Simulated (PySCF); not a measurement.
# C$_{2}$H$_{12}$O$_{2}$Si$_{4}$: what the fields show

```xyz
20

C    -0.5911    2.2474   -0.8500
C    -1.2802    1.1274   -0.6911
Si   -0.5274   -0.6104   -0.6644
O    -1.6705   -1.6310   -0.0995
Si   -3.1013   -2.2018    0.3811
Si    1.2624   -0.8932    0.7459
O     2.4643    0.0579    0.1974
Si    3.3691    1.2767   -0.3479
H    -1.0542    3.2231   -0.8548
H     0.4791    2.2366   -0.9866
H    -2.3542    1.2018   -0.5514
H    -0.3652   -1.0200   -2.0763
H    -4.0297   -2.1369   -0.7469
H    -2.8265   -3.5735    0.7995
H    -3.5633   -1.3642    1.4880
H     1.0717   -0.4907    2.1510
H     1.8839   -2.2268    0.7704
H     4.7560    0.8540   -0.1803
H     3.0175    1.4721   -1.7559
H     3.0546    2.4620    0.4494
```

Geometry: GFN2-xTB.

All numbers below come from PBE0/pcSseg-1, SCF density, gas phase, non-relativistic in PySCF.

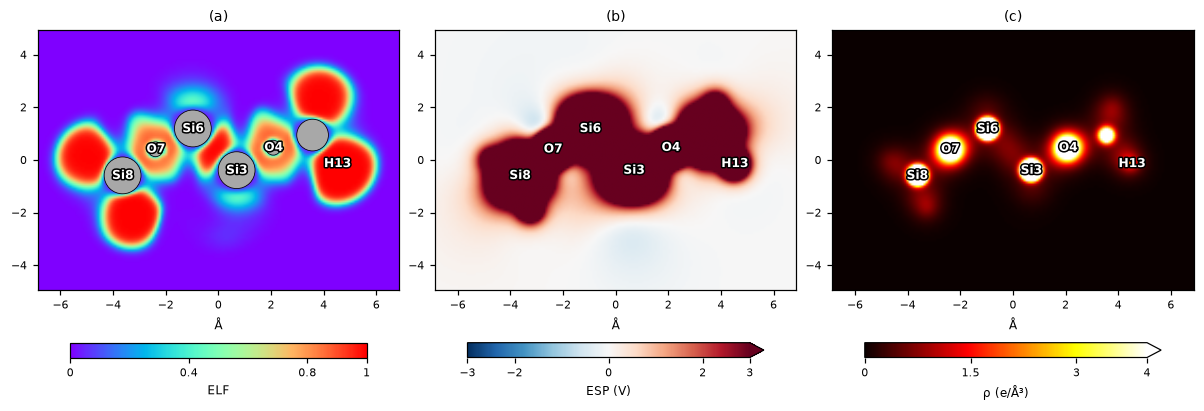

Figure 1. (a) ELF; (b) molecular electrostatic potential; (c) electron density on the plane of atoms O4, Si3 and Si6. Grey discs cover the atomic cores in the ELF map.

Read the bonding off the picture.

The section cuts through Si, O and H sites. Si–O (1.61 Å): ρ is about 1.1 e/Å³ halfway; the ELF peaks at about 0.85 between the atoms, as expected for a polar covalent bond. Si–Si (2.30 Å): ρ at the midpoint is about 0.72 e/Å³; the ELF peaks at about 1 between the atoms (localised, covalent bonding). The ELF also peaks beside O7 and O4, away from the bonds: lone-pair regions. In this plane, outside the dense part of the molecule, the potential is most negative (−0.6 V) near O7.

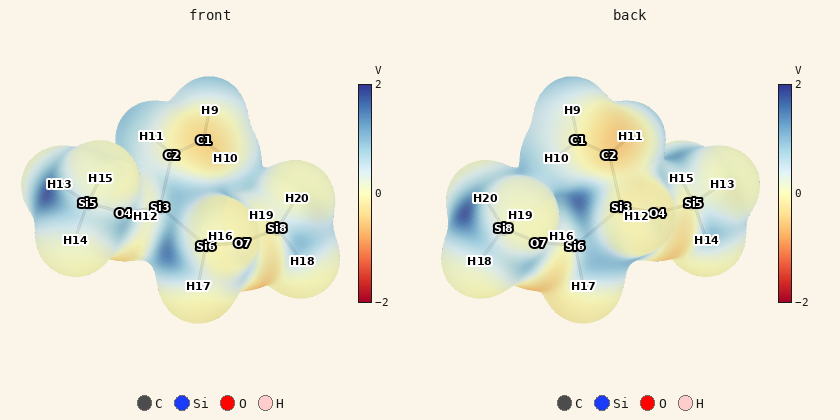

Figure 2. The electrostatic potential painted on the density surface at 0.002 e/bohr³, seen from the front and from behind; the colour scale runs from red (negative) to blue (positive).

Where is the surface potential most negative and most positive?

The most negative region (about −0.6 V) lies over C1, C2 and O7, the most positive (about +1.7 V) over Si3, Si5 and Si8.

What dipole moment does the calculation give?

Its dipole moment is 1.06 D.

Time and hardware: the PBE0/pcSseg-1 NMR shielding run behind this (20 atoms in its input) needed 80 s of wall time on one thread of Arm Neoverse V1, with a peak memory of 1.1 GiB. The host was shared with other jobs.
